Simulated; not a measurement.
**CHBrSi (SMILES C#[Si]Br): density, localisation and related maps**

The calculation's input:

```
crystal:
  periodic: [false, false, false]
  atoms:
    - {symbol: C, position_ang: [0.213720, -1.000690, 0.003220]}
    - {symbol: Br, position_ang: [-1.035401, 2.003031, 1.214445]}
    - {symbol: Si, position_ang: [0.175316, 0.656695, -0.057129]}
    - {symbol: H, position_ang: [0.661475, -1.875386, -0.443487]}
basis:
  gaussian:
    orbitals: def2-TZVPD
hamiltonian:
  xc: {name: PBE0}
output: {forces: true, orbitals: {seedname: orbitals}}
```

Launched as:

```sh
dft run input.yaml --threads 2 --pin off --max-ram 4350MiB --events-out events.jsonl --progress --plain --runs-dir runs
```

Geometry: B3LYP-D4/def2-TZVP.

Level of theory: isolated molecule in a Gaussian basis; Kohn-Sham density functional theory, functional PBE0.

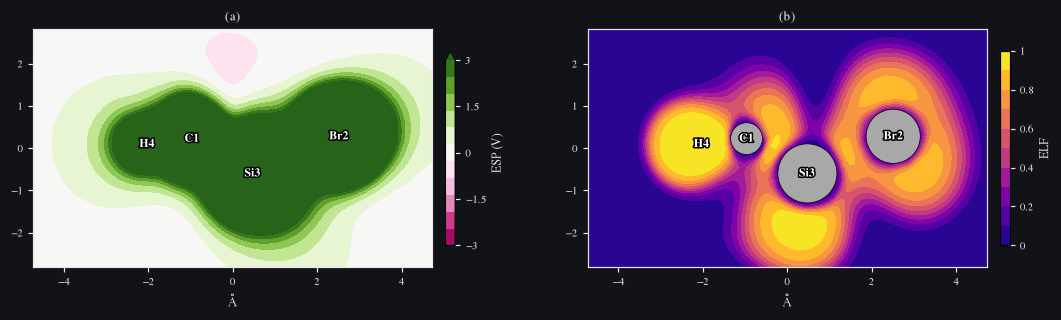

Figure 1. (a) molecular electrostatic potential; (b) ELF on the molecular plane. Grey discs cover the atomic cores in the ELF map.

Question: What does the map show?

Answer: The section cuts through C, Br, Si and H sites. C–Si (1.66 Å): the ELF peaks at about 0.85 between the atoms; localised, covalent bonding. Si–Br (2.21 Å): the ELF peaks at about 0.85 between the atoms; a shared but strongly polarised pair. C–H (1.08 Å): the ELF climbs to about 1 towards the hydrogen, as it does in any bond to H (a covalent bond by its length). The ELF also peaks beside Si3 and Br2, away from the bonds: lone-pair regions. In this plane, outside the dense part of the molecule, the potential is most negative (−0.4 V) near C1.

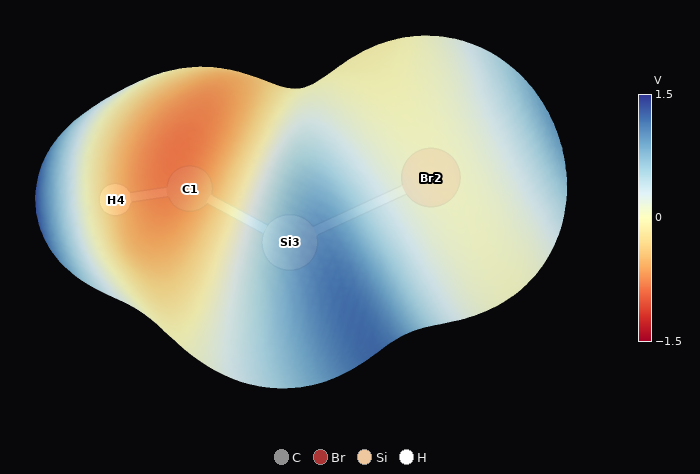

Figure 2. The molecular electrostatic potential painted on the density surface at 0.002 e/bohr³, seen at a tilt; red is negative and blue positive.

Question: Describe the electrostatic potential map.

Answer: The most negative region (about −0.9 V, or −21 kcal/mol for a unit charge) lies over C1 and Si3, the most positive (about +1.3 V, or +30 kcal/mol for a unit charge) over H4. Br2 shows a σ-hole: about +0.9 V, or +21 kcal/mol for a unit charge at the tip opposite its bond, against about 0.0 V on its flanks.

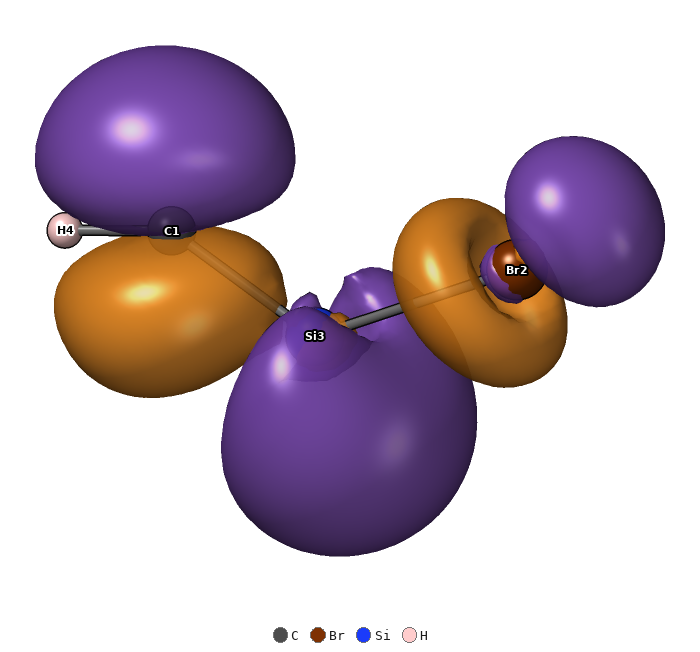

Figure 3. The LUMO at ±0.1 Å⁻³ᐟ² (orange and purple are the two phases), seen at a tilt.

Question: Where does this orbital lie, and at what energy?

Answer: By Hirshfeld shares it lies mainly on C1 (about 40 %), Si3 (about 40 %) and Br2 (about 15 %); it is symmetric in the molecular plane (an in-plane orbital: σ, lone-pair or in-plane π type). Its energy is −3.81 eV.

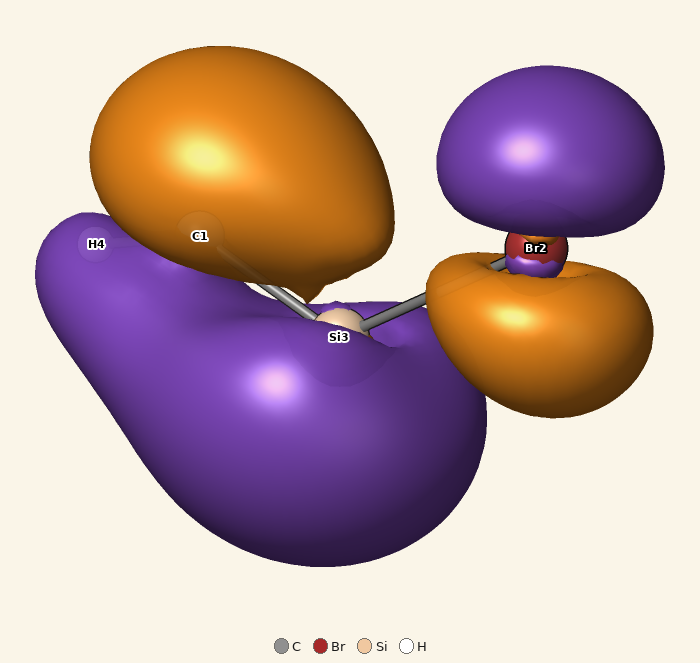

Figure 4. The HOMO−1 at ±0.08 Å⁻³ᐟ² (orange and purple are the two phases), seen at a tilt.

Question: Describe this orbital and give its energy.

Answer: Its weight (Hirshfeld) is mainly on Si3 (about 45 %), C1 (about 35 %) and Br2 (about 15 %); it is symmetric in the molecular plane (an in-plane orbital: σ, lone-pair or in-plane π type). Its energy is −7.54 eV.

Time and hardware: the run behind this (4 atoms in its input) took 5.1 s on 2 threads of Arm Neoverse N1. The host was shared with other jobs. The program was a development build.
